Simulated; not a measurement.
# Geometry relaxation of GeH4BrF (part 1 of 2)

The run: geometry relaxation of GeH4BrF. Method and program: RKS PBE-D4/def2-SVP.

The input holds or restrains some coordinates. It belongs to a series of runs on one base structure; here: pulled along the bonds that form and break, towards end B. Figures and captions count atoms from 1; the log counts them from 0 in places.

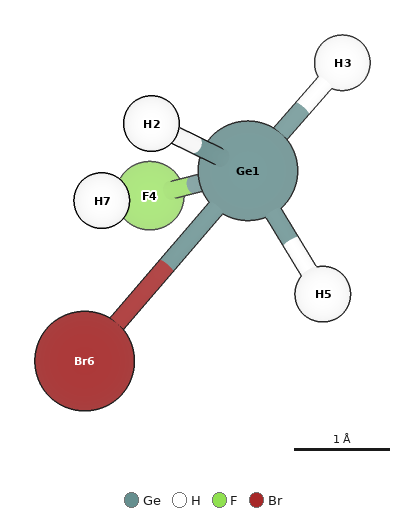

**Figure 1.** The starting structure (ball-and-stick view, seen at a tilt; atoms are numbered from 1 in the order of the input). Sticks mark near contacts.

## Input file
```yaml
crystal:
  periodic: [false, false, false]
  atoms:
    - { symbol: Ge, position_ang: [0.0, 0.0, 0.0] }
    - { symbol: H, position_ang: [0.0, 0.0, 1.9] }
    - { symbol: H, position_ang: [1.4616, 0.0, -0.5162] }
    - { symbol: F, position_ang: [-0.7913, 1.3709, -0.5594] }
    - { symbol: H, position_ang: [-0.73, -1.2648, -0.5162] }
    - { symbol: Br, position_ang: [-2.5622, 0.0082, 0.8514] }
    - { symbol: H, position_ang: [-0.9607, 0.0031, 1.9922] }
basis:
  gaussian: { orbitals: def2-SVP }
hamiltonian:
  xc: pbe
  dispersion: d4
relax:
  f_tol: 0.15
  max_steps: 25
  restrain:
    - { distance: [0, 5], at: 2.4, k: 30.0 }
    - { distance: [6, 1], at: 0.66, k: 30.0 }
    - { distance: [0, 1], at: 2.75, k: 30.0 }
    - { distance: [6, 5], at: 2.75, k: 30.0 }
output:
  orbitals: {}
```

Launched with:
```bash
dft run input.yaml --threads 2 --pin off --max-ram 3072MiB --backend cpu --events-out ev --progress --plain --runs-dir out
```

## Log
```
The last accepted step is kept in [file] (removed where the run ends without a failure and the disk answers)
Engine: dft, x86_64-unknown-linux-gnu
Functional definition: PBE
  parameter kappa = 0.804
  parameter beta = 0.06672455060314922
  exchange = pbe_x(kappa = kappa, mu = beta*pi^2/3)
  correlation = pbe_c(beta = beta)
1076 factors; their error is unknown
mean field evaluation 1: about -129302.2497 eV, gradient 4.1e1 eV
mean field evaluation 2: about -129263.5607 eV, gradient 1.3e2 eV
mean field evaluation 4: about -129304.7631 eV, gradient 9.0e0 eV
mean field evaluation 8: about -129305.0127 eV, gradient 1.4e-1 eV
mean field evaluation 16: about -129304.9177 eV, gradient 5.8e-5 eV
mean field -129304.91772822 eV, -4751.8680804909 hartree, gradient 5.8e-5 eV, S^2 0.000000; 0 other end points of the search recorded, 0 dependent functions left out
the calculation of the forces begins
reference -129304.91776022 eV, -4751.8680816669 hartree; 40, 40 occupied and 58, 58 virtual orbitals, 1076 factors
relax step   1: F+E_penalty+E_count = -129305.06031385 eV  Δ(F+E_penalty+E_count) = +0.000e0 eV  max|allowed force component| = 2.622e0 eV/Å  E_restraint = 22.79694234 eV  max|allowed force component, restraints' pulls added| = 2.738e1 eV/Å  Δτ_max = 0.0000 Å  (26 SCF iters, accepted)
  distance Ge 0 - Br 5 = 2.7000 Å
  distance H 6 - H 1 = 0.9651 Å
  distance Ge 0 - H 1 = 1.9000 Å
  distance H 6 - Br 5 = 1.9663 Å
these checks for a lower state are left out or cut short: starts, cluster_reference, orbital_swaps, neighbouring_geometries, increment
1076 factors; their error is unknown
mean field -129304.80173470 eV, -4751.8638178077 hartree, gradient 2.0e-5 eV, S^2 0.000000; 0 other end points of the search recorded, 0 dependent functions left out
[... from here on the field's lines of each further geometry are left out, up to the last ...]
relax step   2: F+E_penalty+E_count = -129304.93560159 eV  Δ(F+E_penalty+E_count) = +1.247e-1 eV  max|allowed force component| = 2.893e0 eV/Å  E_restraint = 8.84707869 eV  max|allowed force component, restraints' pulls added| = 1.573e1 eV/Å  Δτ_max = 0.1948 Å  (40 SCF iters, accepted)
relax step   3: F+E_penalty+E_count = -129305.18547932 eV  Δ(F+E_penalty+E_count) = -2.499e-1 eV  max|allowed force component| = 4.139e0 eV/Å  E_restraint = 1.49399477 eV  max|allowed force component, restraints' pulls added| = 6.485e0 eV/Å  Δτ_max = 0.1946 Å  (35 SCF iters, accepted)
relax step   4: F+E_penalty+E_count = -129306.06761140 eV  Δ(F+E_penalty+E_count) = -8.821e-1 eV  max|allowed force component| = 3.923e0 eV/Å  E_restraint = 0.03572203 eV  max|allowed force component, restraints' pulls added| = 3.255e0 eV/Å  Δτ_max = 0.1944 Å  (33 SCF iters, accepted)
relax step   5: F+E_penalty+E_count = -129306.68935273 eV  Δ(F+E_penalty+E_count) = -6.217e-1 eV  max|allowed force component| = 2.833e0 eV/Å  E_restraint = 0.03506898 eV  max|allowed force component, restraints' pulls added| = 1.402e0 eV/Å  Δτ_max = 0.1946 Å  (34 SCF iters, accepted)
relax step   6: F+E_penalty+E_count = -129307.14209327 eV  Δ(F+E_penalty+E_count) = -4.527e-1 eV  max|allowed force component| = 1.601e0 eV/Å  E_restraint = 0.07627464 eV  max|allowed force component, restraints' pulls added| = 8.027e-1 eV/Å  Δτ_max = 0.1922 Å  (28 SCF iters, accepted)
relax step   7: F+E_penalty+E_count = -129307.50059267 eV  Δ(F+E_penalty+E_count) = -3.585e-1 eV  max|allowed force component| = 1.008e0 eV/Å  E_restraint = 0.10580749 eV  max|allowed force component, restraints' pulls added| = 1.639e0 eV/Å  Δτ_max = 0.1950 Å  (28 SCF iters, accepted)
relax step   8: F+E_penalty+E_count = -129307.71950519 eV  Δ(F+E_penalty+E_count) = -2.189e-1 eV  max|allowed force component| = 1.382e0 eV/Å  E_restraint = 0.08425098 eV  max|allowed force component, restraints' pulls added| = 8.391e-1 eV/Å  Δτ_max = 0.1999 Å  (28 SCF iters, accepted)
relax step   9: F+E_penalty+E_count = -129307.82879573 eV  Δ(F+E_penalty+E_count) = -1.093e-1 eV  max|allowed force component| = 1.310e0 eV/Å  E_restraint = 0.08518441 eV  max|allowed force component, restraints' pulls added| = 7.280e-1 eV/Å  Δτ_max = 0.1949 Å  (27 SCF iters, accepted)
relax step  10: F+E_penalty+E_count = -129307.83417662 eV  Δ(F+E_penalty+E_count) = -5.381e-3 eV  max|allowed force component| = 1.449e0 eV/Å  E_restraint = 0.07720493 eV  max|allowed force component, restraints' pulls added| = 2.005e-1 eV/Å  Δτ_max = 0.2000 Å  (27 SCF iters, accepted)
relax step  11: F+E_penalty+E_count = -129307.85936190 eV  Δ(F+E_penalty+E_count) = -2.519e-2 eV  max|allowed force component| = 1.474e0 eV/Å  E_restraint = 0.08225082 eV  max|allowed force component, restraints' pulls added| = 3.743e-1 eV/Å  Δτ_max = 0.1998 Å  (28 SCF iters, accepted)
relax step  12: F+E_penalty+E_count = -129307.89495055 eV  Δ(F+E_penalty+E_count) = -3.559e-2 eV  max|allowed force component| = 1.633e0 eV/Å  E_restraint = 0.07559616 eV  max|allowed force component, restraints' pulls added| = 2.380e-1 eV/Å  Δτ_max = 0.1992 Å  (27 SCF iters, accepted)
relax step  13: F+E_penalty+E_count = -129307.94687747 eV  Δ(F+E_penalty+E_count) = -5.193e-2 eV  max|allowed force component| = 1.406e0 eV/Å  E_restraint = 0.09631604 eV  max|allowed force component, restraints' pulls added| = 7.799e-1 eV/Å  Δτ_max = 0.1983 Å  (27 SCF iters, accepted)
the calculation of the forces begins
reference -129307.83199859 eV, -4751.9751779515 hartree; 40, 40 occupied and 58, 58 virtual orbitals, 1076 factors
relax step  14: F+E_penalty+E_count = -129307.95811119 eV  Δ(F+E_penalty+E_count) = -1.123e-2 eV  max|allowed force component| = 1.844e0 eV/Å  E_restraint = 0.06656700 eV  max|allowed force component, restraints' pulls added| = 2.493e-2 eV/Å  Δτ_max = 0.1949 Å  (27 SCF iters, accepted)
  distance Ge 0 - Br 5 = 2.3775 Å
  distance H 6 - H 1 = 0.7222 Å
  distance Ge 0 - H 1 = 2.7562 Å
  distance H 6 - Br 5 = 2.7546 Å
1076 factors; their error is unknown
mean field evaluation 128: about -129307.8320 eV, gradient 3.0e-4 eV
```

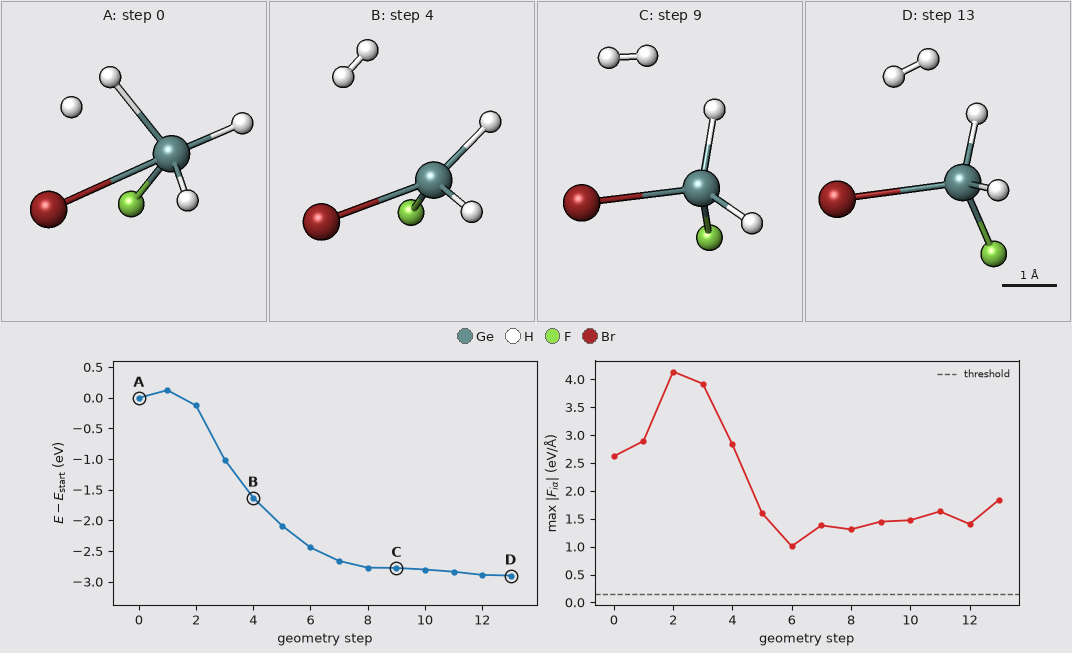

**Figure 2.** Frames of the restrained relaxation (ball-and-stick view, seen at a tilt) above the curves, on which the letters mark them (the first geometry is step 0 here and step 1 in the log).

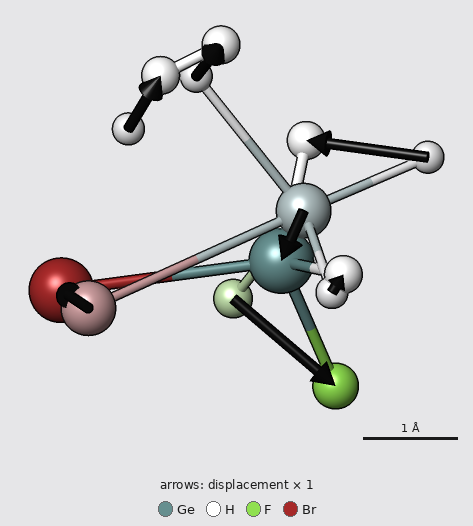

**Figure 3.** Start (faint) and end (solid) with the displacements as black arrows, at true length (ball-and-stick view, seen at a tilt). The two geometries are laid on each other by the best rigid fit. Over 13 geometry steps the energy falls by 2.898 eV. Largest force component: 2.6 eV/Å at the start, 1.8 eV/Å at the end. F4 moves most after the best rigid fit: 1.44 Å. By element the largest moves are F 1.44 Å, H 1.36 Å, Br 0.91 Å, Ge 0.60 Å. Among the contacts that change: Ge1–H2 1.900 → 2.756 Å, Ge1–Br6 2.700 → 2.377 Å, H2–H7 0.965 → 0.722 Å, Ge1–F4 1.679 → 1.754 Å. New bonds form: H2–H7 (0.97 → 0.72 Å). Among the angles that change: H3–Ge1–Br6 178.9° → 109.4°, H5–Ge1–Br6 70.1° → 108.7°, F4–Ge1–Br6 69.8° → 106.4°. (Atoms are counted from 1 in the order of the input.)

```
mean field -129307.83196775 eV, -4751.9751768183 hartree, gradient 1.7e-5 eV, S^2 0.000000; 1 other end points of the search recorded, 0 dependent functions left out
the calculation of the forces begins
reference -129307.83199859 eV, -4751.9751779515 hartree; 40, 40 occupied and 58, 58 virtual orbitals, 1076 factors
Total energy: -129307.95814202 eV, -4751.9798136372 hartree
Atom 0 at    -0.492128     0.226236    -0.281811 Å, force    -0.596069     0.171293     0.192060 eV/Å
Atom 1 at     0.244613    -0.771495     2.179520 Å, force     1.843702    -0.543492    -0.187645 eV/Å
Atom 2 at     0.661611     1.010995     0.375108 Å, force    -0.005360     0.018015     0.006463 eV/Å
Atom 3 at    -0.728611     0.927911    -1.871333 Å, force    -0.006604    -0.005951    -0.017131 eV/Å
Atom 4 at    -0.323125    -1.294569    -0.486103 Å, force     0.000971    -0.000357     0.021600 eV/Å
Atom 5 at    -2.501156     0.612673     0.929283 Å, force     0.450023    -0.033530    -0.411649 eV/Å
Atom 6 at    -0.443804    -0.594349     2.307136 Å, force    -1.686664     0.394022     0.396301 eV/Å
Dipole moment:     0.363970    -0.230061     0.210265 e Å
```

## Trajectory as extended XYZ (Å, eV, eV/Å), 14 frames, from step=1 to step=14
```
7
Properties=species:S:1:pos:R:3:forces:R:3 step=1 energy=-129305.06031
Ge    0.0000    0.0000    0.0000    0.1433  -2.5074   0.4891
H     0.0000    0.0000    1.9000    0.5288  -0.0201  -0.5948
H     1.4616    0.0000   -0.5162    0.4344   0.4611   0.3947
F    -0.7913    1.3709   -0.5594    0.2832   2.6218  -1.2966
H    -0.7300   -1.2648   -0.5162    0.6793  -0.2448   0.1242
Br   -2.5622    0.0082    0.8514   -1.1910  -0.2749   1.9702
H    -0.9607    0.0031    1.9922   -0.8780  -0.0358  -1.0870
7
Properties=species:S:1:pos:R:3:forces:R:3 step=2 energy=-129304.93560
Ge   -0.0811   -0.0273   -0.1382   -0.3908  -1.2297   0.6328
H    -0.0157   -0.0003    2.0942    1.3363  -0.0284   0.2827
H     1.4601    0.0059   -0.5110   -0.2057   0.3512   0.8610
F    -0.7959    1.4162   -0.5842    0.4207   2.8928  -1.6592
H    -0.7335   -1.2837   -0.5253    0.0418  -1.5277  -0.7823
Br   -2.6210    0.0044    0.7311   -0.5748  -0.4118   0.8795
H    -0.7955    0.0022    2.0853   -0.6275  -0.0464  -0.2144
7
Properties=species:S:1:pos:R:3:forces:R:3 step=3 energy=-129305.18548
Ge   -0.2175   -0.0429   -0.2609    0.6266  -0.1918   0.9628
H     0.0271    0.0070    2.2784    4.1388   0.0356   0.6261
H     1.4299    0.0117   -0.4750   -1.1413   0.2587   0.8333
F    -0.7855    1.4910   -0.6338    0.5460   2.7079  -1.6309
H    -0.7472   -1.3377   -0.5635   -0.2881  -2.3396  -1.2953
Br   -2.6337   -0.0125    0.5860   -0.2521  -0.4276   0.7589
H    -0.6558    0.0008    2.2207   -3.6299  -0.0431  -0.2548
```

Run time: the PBE-D4/def2-SVP relaxation behind this (7 atoms in its input) needed 13 s of wall time on 2 threads of Intel Xeon 6975P-C (Granite Rapids), with a peak memory of 0.16 GiB. The host was shared with other jobs. The program was a development build.
